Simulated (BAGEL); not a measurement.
# C2H3ClGe (SMILES C#[C][GeH2][Cl]): B3LYP/cc-pVDZ (density fitting with qzvpp-jkfit)

What is the energy change on altering one bond length of C2H3ClGe at B3LYP/cc-pVDZ (density fitting with qzvpp-jkfit)? 

Program for the calculation: BAGEL 1.2.2.

1 further run of the same task is left out (set aside as unsound or not needed).

## (1) The molecule

C2H3ClGe has 7 atoms, charge 0, and is taken as a singlet. As SMILES, `C#[C][GeH2][Cl]`. The shape is that of a PBE0-D4/def2-TZVP optimisation.

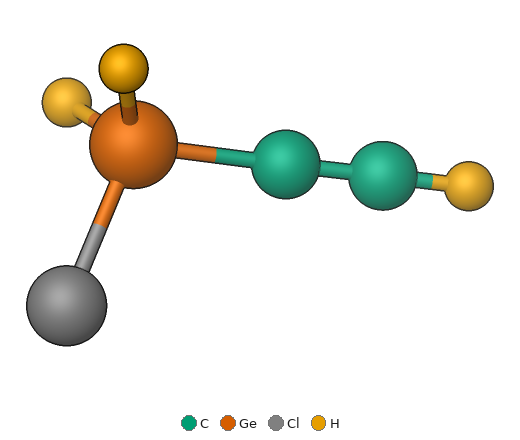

The structure, seen from a chosen angle (carbon teal, germanium orange, chlorine grey, hydrogen amber).

## (2) A single-point energy at B3LYP/cc-pVDZ (density fitting with qzvpp-jkfit)

File job.json:

```json
{ "bagel": [

{
  "title": "molecule",
  "basis": "cc-pvdz.json",
  "df_basis": "qzvpp-jkfit",
  "angstrom": true,
  "geometry": [
    { "atom": "C", "xyz": [       1.207100,      -1.477600,       0.742500 ] },
    { "atom": "C", "xyz": [       0.532700,      -0.574200,       0.318700 ] },
    { "atom": "Ge", "xyz": [      -0.509000,       0.860300,      -0.338400 ] },
    { "atom": "Cl", "xyz": [      -2.237200,       0.030500,      -1.312700 ] },
    { "atom": "H", "xyz": [       1.800400,      -2.281100,       1.115500 ] },
    { "atom": "H", "xyz": [      -1.008200,       1.727200,       0.818500 ] },
    { "atom": "H", "xyz": [       0.275300,       1.646800,      -1.389700 ] }
  ]
},

{
  "title": "ks",
  "xc_func": "b3lyp"
},

{
  "title": "print",
  "file": "orbitals.molden",
  "orbitals": true
}

]}
```

The basis set cc-pVDZ is read from a file made from the Basis Set Exchange's data (not shown).

Launch:

```sh
BAGEL_NUM_THREADS=1 BAGEL job.json > job.out
```

The log of the run:

```text
* using 1 threads per process

  ===============================================================
  ===============================================================

  *** Geometry ***

  { "atom" : "C", "xyz" : [      2.281088,     -2.792259,      1.403122 ] },
  { "atom" : "C", "xyz" : [      1.006657,     -1.085081,      0.602256 ] },
  { "atom" : "Ge", "xyz" : [     -0.961871,      1.625731,     -0.639483 ] },
  { "atom" : "Cl", "xyz" : [     -4.227695,      0.057637,     -2.480643 ] },
  { "atom" : "H", "xyz" : [      3.402263,     -4.310654,      2.107989 ] },
  { "atom" : "H", "xyz" : [     -1.905222,      3.263935,      1.546741 ] },
  { "atom" : "H", "xyz" : [      0.520242,      3.112001,     -2.626152 ] },

  Number of auxiliary basis functions:      598

  Since a DF basis is specified, we compute 2- and 3-index integrals:
    o Being stored without compression. Storage requirement is 0.037 GB

  Number of basis functions:       88
  Number of electrons      :       64

    * METHOD: MOLECULE                             0.35

  *** Kohn-Sham DFT ***

    * Removing 11307 points whose weight is below 1.00e-10
    * Grid points: 93035

  === Nuclear Repulsion ===
   307.9801067546

       - DIIS with orbital gradients will be used.

  === KS iteration (b3lyp / cc-pvdz.json) ===
      0      -2581.45035436          0.07928079           0.43
      1      -2406.19481550          0.21948346           0.41
      2      -2541.50649410          0.07662727           0.41
      3      -2413.90014058          0.16563693           0.41
      4      -2480.76561290          0.31322536           0.40
      5      -2487.97430353          0.23302888           0.41
      6      -2545.90414627          0.13319467           0.41
      7      -2549.45464820          0.17601797           0.41
      8      -2522.11999954          0.11466437           0.41
      9      -2596.96999953          0.08295741           0.40
     10      -2611.89534800          0.06321061           0.41
     11      -2613.50696225          0.04279188           0.40
     12      -2614.70680702          0.02911237           0.40
     13      -2615.18935700          0.00615316           0.41
     14      -2615.20223439          0.00490739           0.40
     15      -2615.21989090          0.00076902           0.41
     16      -2615.22027835          0.00024495           0.41
     17      -2615.22033180          0.00004069           0.41
     18      -2615.22033350          0.00002014           0.41
     19      -2615.22033381          0.00000138           0.41
     20      -2615.22033382          0.00000043           0.41
     21      -2615.22033382          0.00000017           0.41
     22      -2615.22033382          0.00000003           0.41
     23      -2615.22033382          0.00000002           0.41
     24      -2615.22033382          0.00000000           0.42
    * SCF iteration converged.

    * Permanent dipole moment:
           (   -0.681389,    -0.181594,    -0.389171) a.u.

    * METHOD: KS                                  10.66

    * METHOD: PRINT                                0.01

  ===============================================================
```

Wall time 11 s (1 thread of Arm Neoverse V2, shared host); peak memory 0.44 GiB.

## (3) The distorted shape

File dft.json:

```json
{ "bagel" : [

{
  "title" : "molecule",
  "basis" : "cc-pvdz.json",
  "df_basis" : "qzvpp-jkfit",
  "angstrom" : true,
  "geometry" : [
    { "atom" : "C", "xyz" : [    0.814970,   -1.870830,    1.268123 ] },
    { "atom" : "C", "xyz" : [    0.140570,   -0.967430,    0.844323 ] },
    { "atom" : "Ge", "xyz" : [   -0.901130,    0.467070,    0.187223 ] },
    { "atom" : "Cl", "xyz" : [   -2.629330,   -0.362730,   -0.787077 ] },
    { "atom" : "H", "xyz" : [    1.408270,   -2.674330,    1.641123 ] },
    { "atom" : "H", "xyz" : [   -1.400330,    1.333970,    1.344123 ] },
    { "atom" : "H", "xyz" : [    0.275300,    1.646800,   -1.389700 ] }
  ]
},
{
  "title" : "ks",
  "xc_func" : "b3lyp"
},
{
  "title" : "print",
  "file" : "orbitals.molden",
  "orbitals" : true
}

]}
```

The basis set cc-pVDZ is read from a file made from the Basis Set Exchange's data (not shown).

Launch:

```sh
BAGEL_NUM_THREADS=1 BAGEL dft.json > dft.out
```

The log of the run:

```text
* using 1 threads per process

  ===============================================================
  ===============================================================

  *** Geometry ***

  { "atom" : "C", "xyz" : [      1.540070,     -3.535356,      2.396405 ] },
  { "atom" : "C", "xyz" : [      0.265639,     -1.828178,      1.595539 ] },
  { "atom" : "Ge", "xyz" : [     -1.702889,      0.882634,      0.353800 ] },
  { "atom" : "Cl", "xyz" : [     -4.968714,     -0.685460,     -1.487360 ] },
  { "atom" : "H", "xyz" : [      2.661245,     -5.053751,      3.101273 ] },
  { "atom" : "H", "xyz" : [     -2.646240,      2.520838,      2.540024 ] },
  { "atom" : "H", "xyz" : [      0.520242,      3.112001,     -2.626152 ] },

  Number of auxiliary basis functions:      598

  Since a DF basis is specified, we compute 2- and 3-index integrals:
    o Being stored without compression. Storage requirement is 0.037 GB

  Number of basis functions:       88
  Number of electrons      :       64

    * METHOD: MOLECULE                             0.35

  *** Kohn-Sham DFT ***

    * Removing 10848 points whose weight is below 1.00e-10
    * Grid points: 93494

  === Nuclear Repulsion ===
   303.4312092764

       - DIIS with orbital gradients will be used.

  === KS iteration (b3lyp / cc-pvdz.json) ===
      0      -2581.80221605          0.07402644           0.43
      1      -2407.87184757          0.20605982           0.41
      2      -2540.61157071          0.07301164           0.41
      3      -2415.98705972          0.16258893           0.41
      4      -2422.84947463          0.17320299           0.41
      5      -2422.53521720          0.17162709           0.41
      6      -2422.44321405          0.17124109           0.41
      7      -2422.50747534          0.17183108           0.41
      8      -2496.13464349          0.10037492           0.42
      9      -2573.21815495          0.12432743           0.41
     10      -2604.10108454          0.07645086           0.41
     11      -2613.56704785          0.04642323           0.41
     12      -2600.90403615          0.07964265           0.40
     13      -2604.79657678          0.07481568           0.40
     14      -2597.44124104          0.10692700           0.41
     15      -2615.01084695          0.01404007           0.41
     16      -2615.10402943          0.00944927           0.41
     17      -2615.11500111          0.00789558           0.41
     18      -2615.14910153          0.00130902           0.41
     19      -2615.15024694          0.00058473           0.41
     20      -2615.15070895          0.00010399           0.41
     21      -2615.15071318          0.00006787           0.41
     22      -2615.15071987          0.00001281           0.41
     23      -2615.15072000          0.00000267           0.41
     24      -2615.15072000          0.00000487           0.41
     25      -2615.15072001          0.00000024           0.41
     26      -2615.15072001          0.00000018           0.41
     27      -2615.15072001          0.00000005           0.41
     28      -2615.15072001          0.00000001           0.40
    * SCF iteration converged.

    * Permanent dipole moment:
           (   -0.446411,     0.133931,    -0.683566) a.u.

    * METHOD: KS                                  12.34

    * METHOD: PRINT                                0.01

  ===============================================================
```

Wall time 13 s (1 thread of Arm Neoverse V2, shared host); peak memory 0.44 GiB.

## (4) What came out

Level: B3LYP/cc-pVDZ (density fitting with qzvpp-jkfit).

| quantity | value |
| --- | --- |
| first shape: total energy | -2615.22033 Eh |
| first shape: dipole moment | 2.05 D |
| first shape: HOMO energy | -8.10 eV |
| first shape: LUMO energy | -0.87 eV |
| first shape: HOMO–LUMO gap | 7.23 eV |
| distorted shape: total energy | -2615.15072 Eh |
| distorted shape: dipole moment | 2.10 D |
| distorted shape: HOMO energy | -7.64 eV |
| distorted shape: LUMO energy | -2.53 eV |
| distorted shape: HOMO–LUMO gap | 5.11 eV |
| energy change with the Ge3–H7 bond stretched from 1.529 to 2.294 Å | 1.894 eV |

In words: With the Ge3–H7 bond stretched from 1.529 to 2.294 Å the energy rises by 1.89 eV (183 kJ/mol). The first shape isn't relaxed at this level, so the change isn't measured from a minimum.
